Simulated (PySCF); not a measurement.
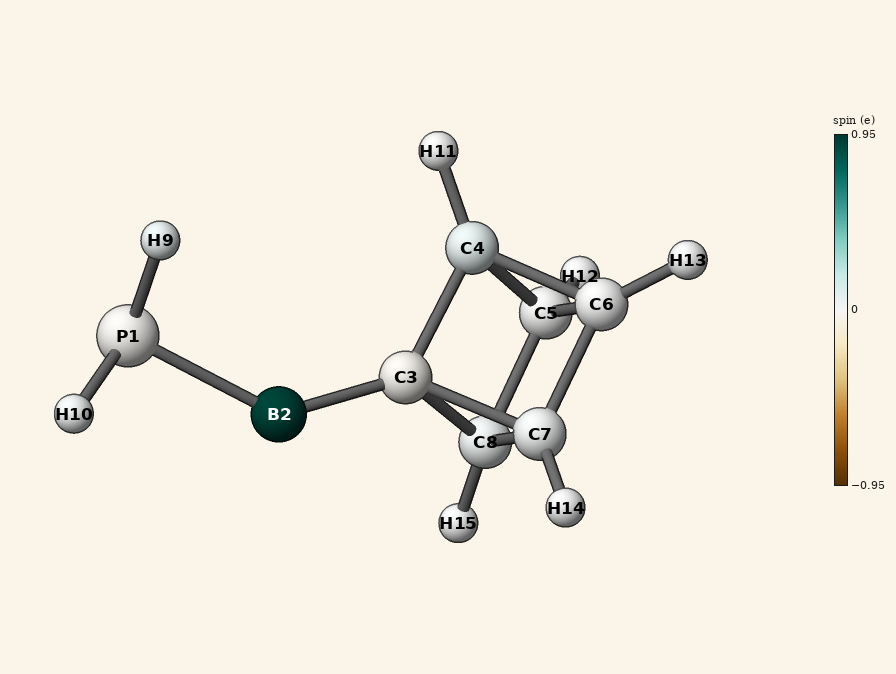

Atoms are coloured by their Mulliken spin populations. State: neutral, doublet. The computed structure is the end point of a GFN2-xTB optimisation. No frequency run is at hand to confirm it as a minimum. Level of theory: UKS B3LYP, pcH-1 on B C H P, non-relativistic (PySCF 2.14.0).

List the Mulliken spin populations.

| atom | value (e) |
| --- | --- |
| P1 | −0.02 |
| B2 | 0.91 |
| C3 | −0.04 |
| C4 | 0.06 |
| C5 | 0.00 |
| C6 | 0.00 |
| C7 | 0.01 |
| C8 | 0.01 |
| H9 | 0.04 |
| H10 | 0.02 |
| H11 | 0.00 |
| H12 | 0.00 |
| H13 | 0.00 |
| H14 | 0.00 |
| H15 | 0.00 |

Mulliken values depend strongly on the basis set. The geometry is semi-empirical. Around B, P such bond lengths and angles can be off by a tenth of an ångström or more and by several degrees, and values that hang on the shape move with them.

The PySCF run behind this (15 atoms in its input) took 1.7 min on one thread of Arm Neoverse V2, with a peak memory of 0.96 GiB. The host was shared, so the time is rough.
